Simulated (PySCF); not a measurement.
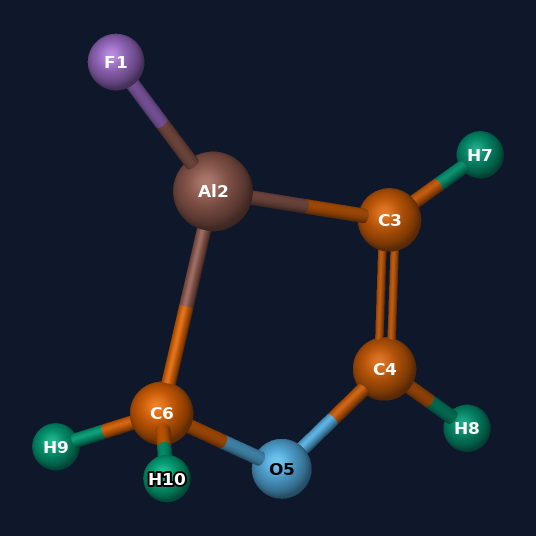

The geometry was computed by an optimisation with GFN2-xTB. No frequency run is at hand to confirm it as a minimum. Properties computed with B3LYP/pcJ-1 indirect spin-spin coupling, non-relativistic, gas phase (PySCF 2.14.0). Isotopes: 27Al, 13C, 19F, 1H, 17O.

Give the spin–spin coupling constants of these pairs, with the number of bonds between them: F1/Al2, F1/C3, F1/C6, F1/H9, F1/O5, F1/C4, F1/H7.

```
   pair  bonds apart  J (Hz)
F1, Al2            1  −420.6
 F1, C3            2     4.1
 F1, C6            2    20.2
 F1, H9            3    −0.5
 F1, O5            3     7.0
 F1, C4            3     7.3
 F1, H7            3    −1.9
```

Density functionals are unreliable for couplings to fluorine, so those rows may be far off.

The geometry is semi-empirical. Around Al such bond lengths and angles can be off by a tenth of an ångström or more and by several degrees, and values that hang on the shape move with them.

The B3LYP/pcJ-1 indirect spin-spin coupling run behind this (10 atoms in its input) took 49 s of wall time on one thread of Arm Neoverse V1, with a peak memory of 0.81 GiB. The host was shared, so the time is rough.
